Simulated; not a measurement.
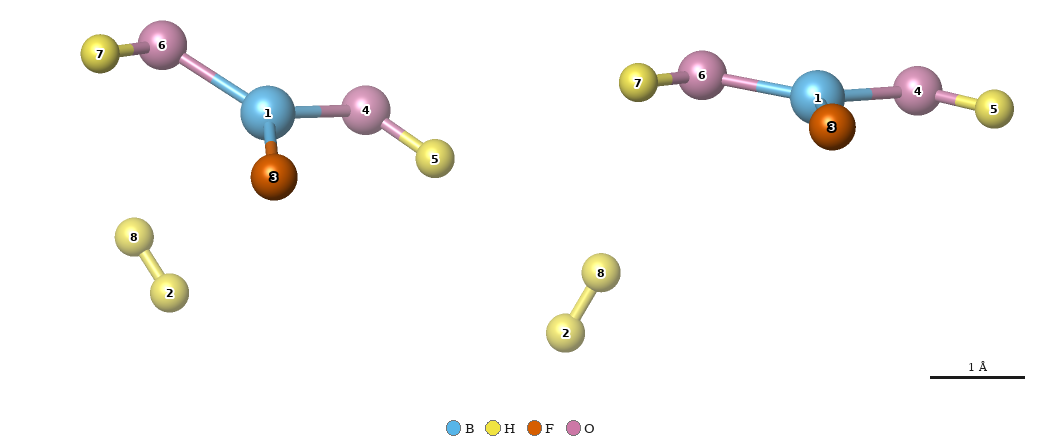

Two geometries of BH4O2F, drawn at one scale. One is the start of a relaxation, the other its converged end. The picture is a ball-and-stick view, seen at a tilt.

The calculation used RKS PBE0/def2-SVP. Settings: no spin polarisation; force threshold 0.03 eV/Å; at most 50 steps.

Question: Which geometry has the lower energy?

Answer: The right one is the relaxed one. The run was meant to prepare an end point of a later path (reaction) calculation, from a guessed geometry; whether the relaxed structure still is that end point isn't judged here. The energy falls by 4.12 kcal/mol in 18 accepted moves (20 points after the start). The largest force component goes from 1.8 to 0.028 eV/Å. The line search rejected the trial steps at points 6, 8 of the run, counted from 0. The atom that moves furthest after the best rigid fit is H2 (1.49 Å). Largest moves by element: H 1.49 Å, F 0.73 Å, O 0.44 Å, B 0.39 Å. Near-neighbour distances that change, for instance: H2–H8 0.718 → 0.762 Å, B1–O6 1.378 → 1.352 Å. The run took 52 s on 1 thread of Arm Neoverse V1 (shared host), peak memory 0.16 GiB.

Limits of the set-up: the start holds two separate molecules, 2.2 Å apart at their closest, whose relative position is a soft coordinate and is computed without a dispersion correction.
